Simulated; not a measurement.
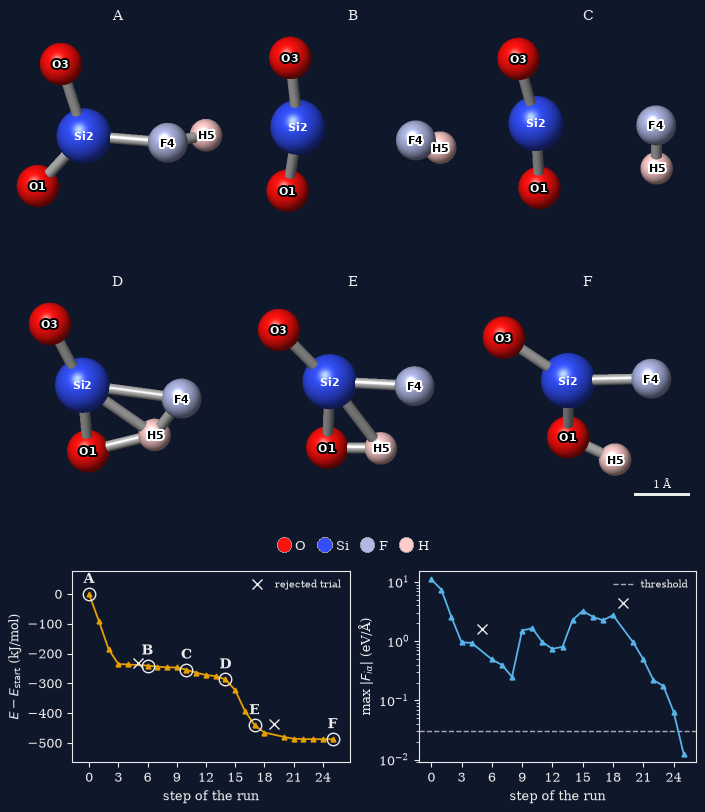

Frames of a relaxation of SiHO2F, marked on the history of the run. The picture is a ball-and-stick view, seen from a free direction.

The calculation used RKS PBE-D4/def2-SVP.

Input file:
```yaml
crystal:
  periodic: [false, false, false]
  atoms:
    - {symbol: O, position_ang: [-0.205129, -1.719462, 0.346545]}
    - {symbol: Si, position_ang: [-0.375486, -0.277836, -0.054745]}
    - {symbol: O, position_ang: [0.691789, 0.924014, 0.001965]}
    - {symbol: F, position_ang: [-1.671436, 0.386976, -0.633650]}
    - {symbol: H, position_ang: [-2.458917, 0.593451, -0.227027]}
basis:
  gaussian: {orbitals: def2-SVP}
hamiltonian: {xc: pbe, dispersion: d4}
relax: {f_tol: 0.03, max_steps: 250}
```

Run as
```bash
dft run in.yaml --threads 2 --pin off --events-out ev --progress --plain --max-ram 4352MiB
```

### Describe the path.

The largest move after the best rigid fit is that of H5, 1.78 Å. Largest moves by element: H 1.78 Å, O 1.15 Å, F 0.85 Å, Si 0.57 Å. Near-neighbour distances that change, for instance: O1–H5 3.280 → 0.976 Å, F4–H5 0.910 → 2.598 Å, O1–Si2 1.506 → 1.646 Å, Si2–O3 1.608 → 1.536 Å. New bonds form, among them: O1–H5 (3.28 → 0.98 Å). Bonds break, among them: F4–H5 (0.91 → 2.60 Å). Among the angles between lasting bonds that change: O3–Si2–F4 104.2° → 126.4°, O1–Si2–F4 126.7° → 105.9°. Over 23 accepted moves (25 points after the start) the energy falls by 487.3 kJ/mol. The largest force component goes from 11 to 0.013 eV/Å. The line search rejected the trial steps at points 5, 19 of the run, counted from 0. From step 0 to 6: Si2 moves most (0.43 Å), energy −240.2 kJ/mol. From step 6 to 10: H5 moves most (0.51 Å), energy −14.0 kJ/mol. From step 10 to 14: H5 moves most (0.57 Å), energy −32.5 kJ/mol. From step 14 to 17: H5 moves most (0.47 Å), energy −153.6 kJ/mol. From step 17 to 25: H5 moves most (0.43 Å), energy −46.9 kJ/mol.

```tsv
step	E − E(0), kJ/mol	largest force component, eV/Å	note
0	0.00	10.9791	
1	-90.33	7.3953	
2	-184.72	2.5271	
3	-235.05	0.9609	
4	-236.57	0.9326	
5	-230.23	1.5848	rejected
6	-240.17	0.4934	
7	-244.02	0.3954	
8	-246.10	0.2504	
9	-246.49	1.5116	
10	-254.21	1.6541	
11	-264.11	0.9655	
12	-271.67	0.7417	
13	-275.72	0.8016	
14	-286.74	2.2812	
15	-322.36	3.2338	
16	-392.36	2.5827	
17	-440.37	2.2461	
18	-464.85	2.7377	
19	-435.00	4.3316	rejected
20	-479.38	0.9541	
21	-485.75	0.4962	
22	-486.87	0.2209	
23	-487.04	0.1745	
24	-487.25	0.0648	
25	-487.29	0.0126
```

Timing: the run behind this (5 atoms in its input) took 24 s (wall time) on 2 threads of Intel Xeon Platinum 8259CL. The host was shared, and the program was a development build.
